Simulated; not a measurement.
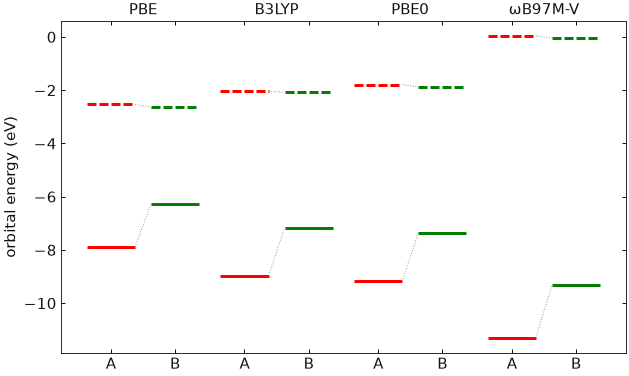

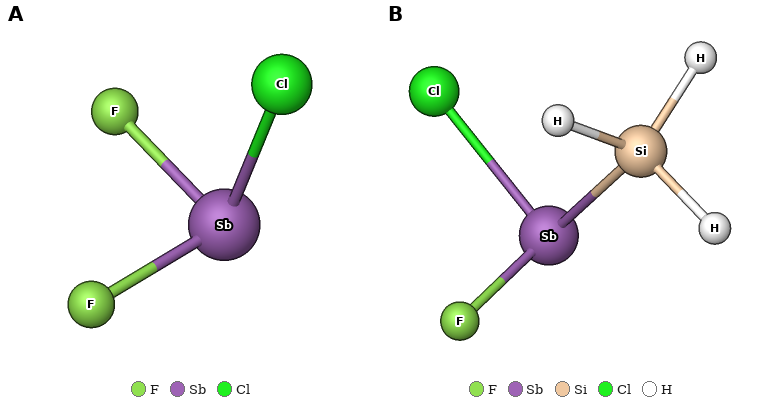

One change: A, SbClF₂ (SMILES [F][Sb]([F])[Cl]), becomes B, SiSbH₃ClF (SMILES [F][Sb]([SiH3])[Cl]). F on Sb is replaced by SiH₃. HOMO (solid) and LUMO (dashed) computed in def2-TZVPP at PBE0-D4/def2-TZVP geometries, both minima by their frequencies, gas phase. Empty levels above zero depend strongly on the basis.

**What does the change do to HOMO and LUMO?**

PBE: the HOMO rises by 1.61 eV, the LUMO falls by 0.11 eV, and the separation goes from 5.37 to 3.65 eV. B3LYP: the HOMO rises by 1.81 eV, the LUMO falls by 0.04 eV, and the separation goes from 6.93 to 5.08 eV. PBE0: the HOMO rises by 1.83 eV, the LUMO falls by 0.08 eV, and the separation goes from 7.39 to 5.48 eV. ωB97M-V: the HOMO rises by 1.98 eV, the LUMO falls by 0.08 eV, and the separation goes from 11.34 to 9.28 eV.

**Do the functionals agree on the effect?**

They agree on the direction for both levels; the HOMO shift lies between 1.61 and 1.98 eV and the LUMO shift between −0.11 and −0.04 eV, while the separations themselves differ by up to 6.0 eV between functionals.

Known limits of this run: core potentials past krypton; spin-orbit coupling is left out, and with Sb it can shift these values.
